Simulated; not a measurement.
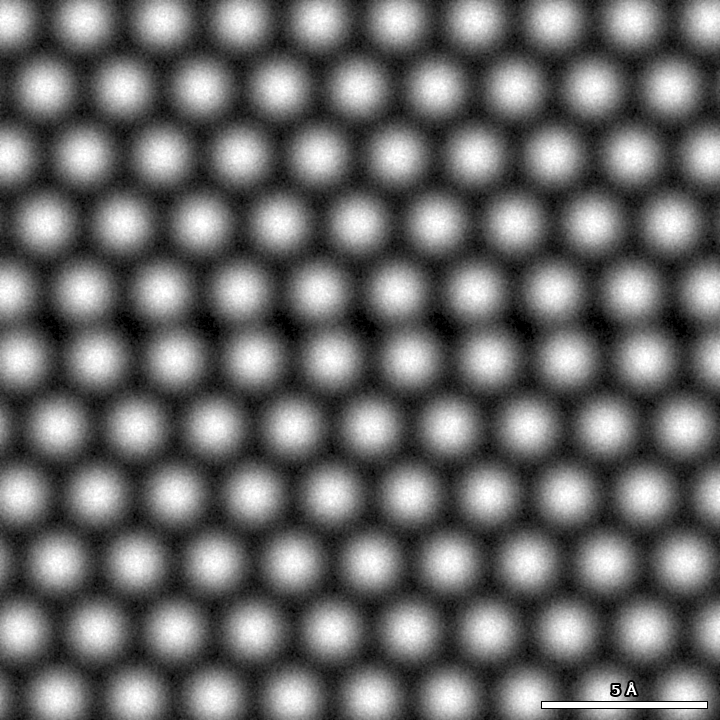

Z-contrast image of CmI2 (R-3m, No. 166) along [001]. The image is simulated as a sum over atoms of Z^1.7, blurred by a 1.21 Å probe (no channelling). The display is stretched by a gamma of 0.65; percentages refer to the linear signal. Shot noise was added.

One planar defect was built into the perfect crystal by geometry alone, without relaxation. Host structure: the geometry given to an electronic-structure calculation, possibly off equilibrium; the starting structure was generated, so it need not be a known form of this composition.

Q: Find the planar defect and say what kind it is.

A planar fault (a stacking fault or antiphase boundary) runs horizontally about 10 Å below the top edge. The part above it is shifted along the boundary by 1/3 of the 2.39 Å repeat of the rows (0.8 Å to the right, the same as 1.6 Å to the left); both parts keep the same orientation.

The calculation behind this (3 atoms in its input, 3 SCF iterations) was stopped at its time limit after 99 s of wall time on 4 threads (processor not recorded). The program was a development build.
